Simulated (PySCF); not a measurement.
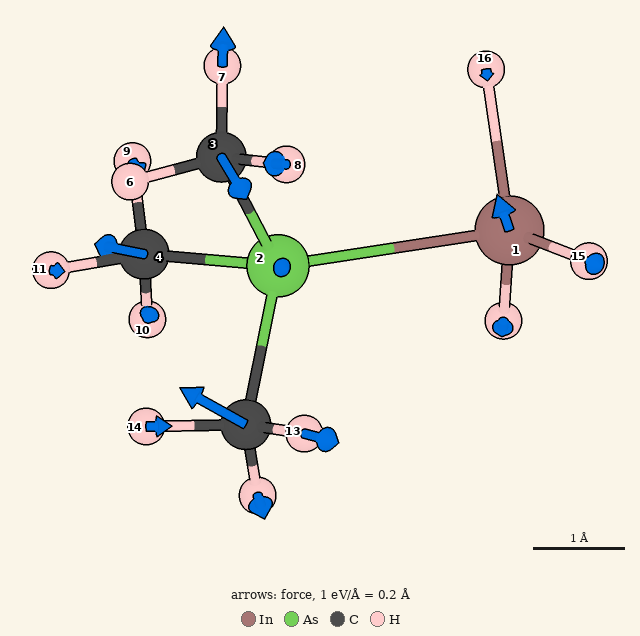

Starting geometry of C$_{3}$H$_{12}$AsIn with the computed forces as blue arrows. A ball-and-stick model, seen at a tilt.

The start comes from GFN2-xTB. Its atoms were then displaced at random by about 0.03 Å.

Computed with PBE0-D3(BJ)/def2-SVP geometry optimisation, gas phase (PySCF). 

**Is this structure relaxed? If not, where do the atoms go?**

It isn't relaxed: the largest force vector, on a C atom, is 4.49 eV/Å. The final displacements follow the starting forces only in part (cosine between the two patterns 0.64). Over 6 geometry steps the energy falls by 20.8 kcal/mol. The largest move after the best rigid fit is that of a C atom, 0.12 Å. By element the largest moves are C 0.12 Å, H 0.11 Å, In 0.09 Å, As 0.06 Å. Among the contacts that change: H–In 1.624 → 1.744 Å, C–H 1.195 → 1.099 Å, As–C 1.853 → 1.944 Å, H–In 1.829 → 1.744 Å. Bond angles that change, for instance: As–C–H 119.3° → 111.0°, H–C–H 101.6° → 109.6°, H–C–H 102.9° → 109.7°.

The PBE0-D3(BJ)/def2-SVP geometry optimisation behind this (17 atoms in its input) took 1.7 min of wall time on one thread of Arm Neoverse V1, with a peak memory of 0.66 GiB. The host was shared with other jobs, which can slow a run.
